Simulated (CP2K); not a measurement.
# SnS (SMILES [S][Sn]): PM3

What is the vertical singlet–triplet gap of SnS at PM3? 

The results are computed with CP2K 2026.2.

### 1 The system as given

SnS: 2 atoms, total charge 0, spin state singlet. As SMILES, `[S][Sn]`. Geometry: the measured bond length.

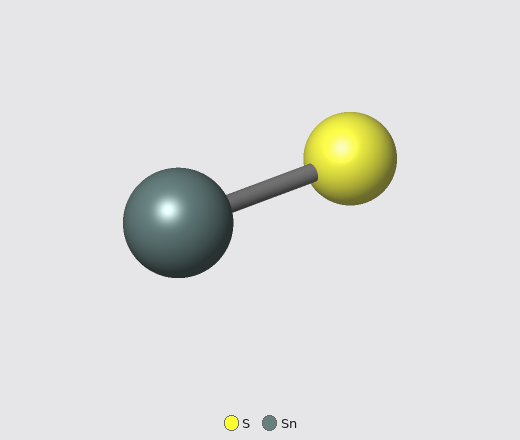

The structure, seen from a chosen angle (sulfur yellow, tin teal).

### 2 The energy at PM3

Input file molecule.inp:

```
&FORCE_EVAL
  METHOD QUICKSTEP
  &DFT
    &QS
      METHOD PM3
      EPS_DEFAULT 1.0E-10
      &SE
        &COULOMB
          CUTOFF [angstrom] 50
          RC_RANGE [angstrom] 0
        &END COULOMB
        &EXCHANGE
          CUTOFF [angstrom] 50
          RC_RANGE [angstrom] 0
        &END EXCHANGE
      &END SE
    &END QS
    &POISSON
      PERIODIC NONE
      POISSON_SOLVER ANALYTIC
    &END POISSON
    &SCF
      SCF_GUESS ATOMIC
      EPS_SCF 1.0E-06
      MAX_SCF 150
      &DIAGONALIZATION
        ALGORITHM STANDARD
      &END DIAGONALIZATION
      &MIXING
        METHOD DIRECT_P_MIXING
        ALPHA 0.4
      &END MIXING
    &END SCF
    &PRINT
      &MOMENTS
        PERIODIC F
        REFERENCE COM
        MAX_MOMENT 1
      &END MOMENTS
      &MO ON
        ENERGIES T
        OCCUPATION_NUMBERS T
        NDIGITS 6
        &EACH
          QS_SCF 0
        &END EACH
        ADD_LAST NUMERIC
      &END MO
      &HIRSHFELD OFF
      &END HIRSHFELD
    &END PRINT
  &END DFT
  &SUBSYS
    &CELL
      ABC 8 8 10.2
      PERIODIC NONE
    &END CELL
    &COORD
      S      0.000000     0.000000     0.000000
      Sn     0.000000     0.000000     2.209026
    &END COORD
    &TOPOLOGY
      &CENTER_COORDINATES
      &END CENTER_COORDINATES
    &END TOPOLOGY
  &END SUBSYS
&END FORCE_EVAL

&GLOBAL
  PROJECT_NAME molecule
  RUN_TYPE ENERGY
  PRINT_LEVEL MEDIUM
&END GLOBAL
```

Launch:

```sh
$ OMP_NUM_THREADS=1 cp2k.psmp -i molecule.inp > molecule.out 2>&1
```

The log of the run, shortened:

```text
CP2K| version string:                                       CP2K version 2026.2
[...]
 GLOBAL| Method name                                                        CP2K
[...]
 GLOBAL| Run type                                                         ENERGY
[...]
                             - Atoms:                                          2
[...]
                             - Spherical basis functions:                      8
[...]
 Number of electrons:                                                         10
[...]
     1 P_Mix/Diag. 0.40E+00    0.0     0.90351794        -8.7452096171 -8.75E+00
[...]
    14 DIIS/Diag.  0.97E-07    0.0     0.00000014        -9.8004861342 -7.51E-13
  *** SCF run converged in    14 steps ***
  Core-core repulsion energy [eV]:                            132.22093180134144
  Core Hamiltonian energy [eV]:                              -415.00110981356084
  Two-electron integral energy [eV]:                           32.19077566860856
  Electronic energy [eV]:                                    -398.90572197925655
  Total energy [eV]:                                         -266.68479017791515
  Atomic reference energy [eV]:                               268.35178287138791
  Heat of formation [kcal/mol]:                                38.44176778898831
[...]
 SE_DIPOLE| Moment [Debye]          0.00000000       0.00000000      -3.10826084
 SE_DIPOLE| Derivative [a.u.]       0.00000000       0.00000000       0.00000000
 ENERGY| Total FORCE_EVAL ( QS ) energy [hartree]             -9.800486134175799
[...]
```

Wall time 0.2 s (1 thread of Arm Neoverse V2, shared host).

### 3 The triplet

Input file run.inp:

```
&GLOBAL
   PROJECT run
   RUN_TYPE ENERGY
   PRINT_LEVEL MEDIUM
&END GLOBAL
&FORCE_EVAL
   METHOD QUICKSTEP
   &DFT
      MULTIPLICITY 3
      UNRESTRICTED_KOHN_SHAM T
      &QS
         METHOD PM3
         EPS_DEFAULT 1.0E-10
         &SE
            &COULOMB
               CUTOFF [angstrom] 50
               RC_RANGE [angstrom] 0
            &END COULOMB
            &EXCHANGE
               CUTOFF [angstrom] 50
               RC_RANGE [angstrom] 0
            &END EXCHANGE
         &END SE
      &END QS
      &POISSON
         PERIODIC NONE
         POISSON_SOLVER ANALYTIC
      &END POISSON
      &SCF
         SCF_GUESS ATOMIC
         EPS_SCF 1.0E-06
         MAX_SCF 150
         &DIAGONALIZATION
            ALGORITHM STANDARD
         &END DIAGONALIZATION
         &MIXING
            METHOD DIRECT_P_MIXING
            ALPHA 0.4
         &END MIXING
      &END SCF
      &PRINT
         &MOMENTS
            PERIODIC F
            REFERENCE COM
            MAX_MOMENT 1
         &END MOMENTS
         &MO ON
            ENERGIES T
            OCCUPATION_NUMBERS T
            NDIGITS 6
            &EACH
               QS_SCF 0
            &END EACH
            ADD_LAST NUMERIC
         &END MO
         &HIRSHFELD OFF
         &END HIRSHFELD
      &END PRINT
   &END DFT
   &SUBSYS
      &CELL
         ABC 8 8 10.2
         PERIODIC NONE
      &END CELL
      &COORD
         S      0.000000     0.000000     0.000000
         Sn     0.000000     0.000000     2.209026
      &END COORD
      &TOPOLOGY
         &CENTER_COORDINATES
         &END CENTER_COORDINATES
      &END TOPOLOGY
   &END SUBSYS
&END FORCE_EVAL
```

Launch:

```sh
$ OMP_NUM_THREADS=1 cp2k.psmp -i run.inp > run.out 2>&1
```

The log of the run, shortened:

```text
CP2K| version string:                                       CP2K version 2026.2
[...]
 GLOBAL| Method name                                                        CP2K
[...]
 GLOBAL| Run type                                                         ENERGY
[...]
                             - Atoms:                                          2
[...]
                             - Spherical basis functions:                      8
[...]
 Number of electrons:                                                          6
[...]
     1 P_Mix/Diag. 0.40E+00    0.0     0.50000000        -8.7452096171 -8.75E+00
[...]
    28 DIIS/Diag.  0.10E-06    0.0     0.00000055        -9.7461894350 -2.68E-13
  *** SCF run converged in    28 steps ***
  Core-core repulsion energy [eV]:                            132.22093180134144
  Core Hamiltonian energy [eV]:                              -401.72432149574263
  Two-electron integral energy [eV]:                            8.59217567873243
  Electronic energy [eV]:                                    -397.42823365637645
  Total energy [eV]:                                         -265.20730185503498
  Atomic reference energy [eV]:                               268.35178287138791
  Heat of formation [kcal/mol]:                                72.51346062933288
[...]
 SE_DIPOLE| Moment [Debye]         -0.00000000       0.00000000      -1.93429791
 SE_DIPOLE| Derivative [a.u.]       0.00000000       0.00000000       0.00000000
 ENERGY| Total FORCE_EVAL ( QS ) energy [hartree]             -9.746189435019714
[...]
```

Wall time 0.22 s (1 thread of Arm Neoverse V2, shared host).

### 4 Summary of results

At PM3:

| quantity | value |
| --- | --- |
| singlet: total energy | -9.80049 Eh |
| singlet: dipole moment | 3.11 D |
| singlet: HOMO energy | -9.74 eV |
| singlet: heat of formation | 38.4 kcal/mol |
| triplet: total energy | -9.74619 Eh |
| triplet: dipole moment | 1.93 D |
| triplet: HOMO energy (highest over α and β) | -8.57 eV |
| triplet: heat of formation | 72.5 kcal/mol |
| vertical energy of the triplet above the singlet | 1.477 eV |

In words: At this shape the triplet lies 1.48 eV (143 kJ/mol) above the singlet.
